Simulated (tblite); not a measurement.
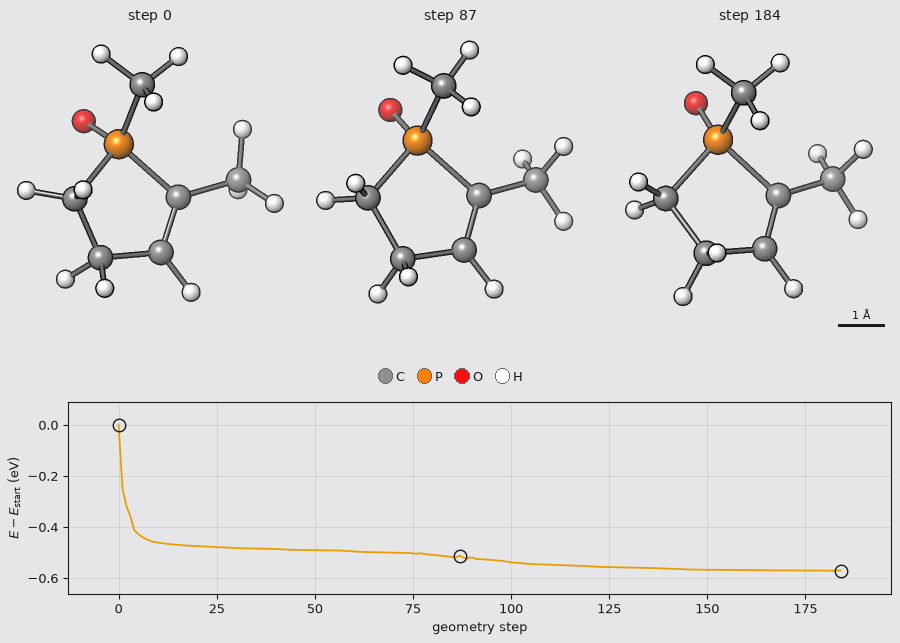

Frames of a relaxation of C6H11OP, marked on the history of the run. Style: ball-and-stick. Shown at a tilt.

Computed with tblite 0.8.0, GFN2-xTB geometry optimisation, gas phase. 

Q: Describe the path.

A: Over 184 geometry steps the energy falls by 0.570 eV. An H atom moves most after the best rigid fit: 1.20 Å. By element the largest moves are H 1.20 Å, C 0.48 Å, O 0.48 Å, P 0.15 Å. Some distances before and after: C–P 1.782 → 1.835 Å, C–C 1.455 → 1.502 Å, C–H 1.134 → 1.089 Å, C–C 1.489 → 1.530 Å. Bond angles that change, for instance: C–P–C 113.8° → 106.6°, C–C–C 114.3° → 108.4°, H–C–H 104.5° → 110.4°. Among other motions, torsion angles change about C–C by about 60°, C–P by about 45°, C–C by about 45°. The run took 1.1 s on 1 thread of Intel(R) Xeon(R) 6975P-C (shared host). From step 0 to 87: an H atom moves most (0.94 Å), energy −0.511 eV. From step 87 to 184: an H atom moves most (0.60 Å), energy −0.059 eV.
